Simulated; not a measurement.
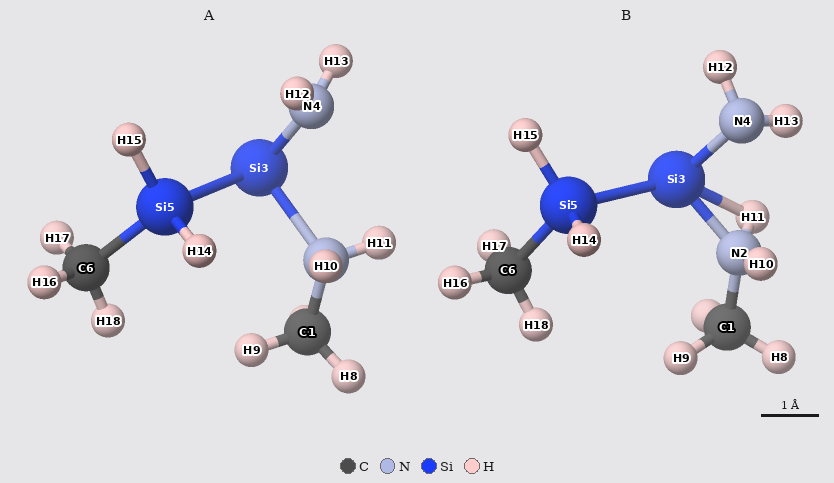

Two geometries of C2H12N2Si2, drawn at one scale. One is the start of a relaxation, the other its converged end. Style: ball-and-stick. Shown at a tilt.

Computed with an electronic-structure code, RKS PBE0/6-31G*. Settings: no spin polarisation; force threshold 0.02 eV/Å; at most 50 steps.

Question: Which one is relaxed?

Answer: Structure A is the relaxed one. The run was meant to prepare an end point of a later path (hydrogen shift) calculation, from a guessed geometry; whether the relaxed structure still is that end point isn't judged here. The largest move after the best rigid fit is that of an H atom, 1.23 Å. Largest moves by element: H 1.23 Å, Si 0.66 Å, N 0.53 Å, C 0.11 Å. Some distances before and after: H–Si 1.757 → 2.517 Å, N–Si 1.712 → 2.091 Å, Si–Si 2.299 → 2.403 Å, C–Si 1.841 → 1.899 Å. Among the angles between lasting bonds that change: H–N–H 135.9° → 106.3°, Si–N–H 74.9° → 102.5°, N–Si–Si 115.2° → 89.8°. After 20 accepted moves (21 points after the start) the energy has fallen by 64.6 kcal/mol. The largest force component goes from 5.7 to 0.014 eV/Å. The line search rejected the trial step at point 9 of the run, counted from 0.

The PBE0/6-31G* relaxation behind this (18 atoms in its input) took 65 s (wall time) on 2 threads of Intel Xeon 6975P-C (Granite Rapids), with a peak memory of 0.34 GiB. The command was `dft run input.yaml --threads 2 --pin off --max-ram 3072MiB --backend cpu --events-out ev --progress --plain --runs-dir out`. The host was shared with other jobs. The program was a development build.
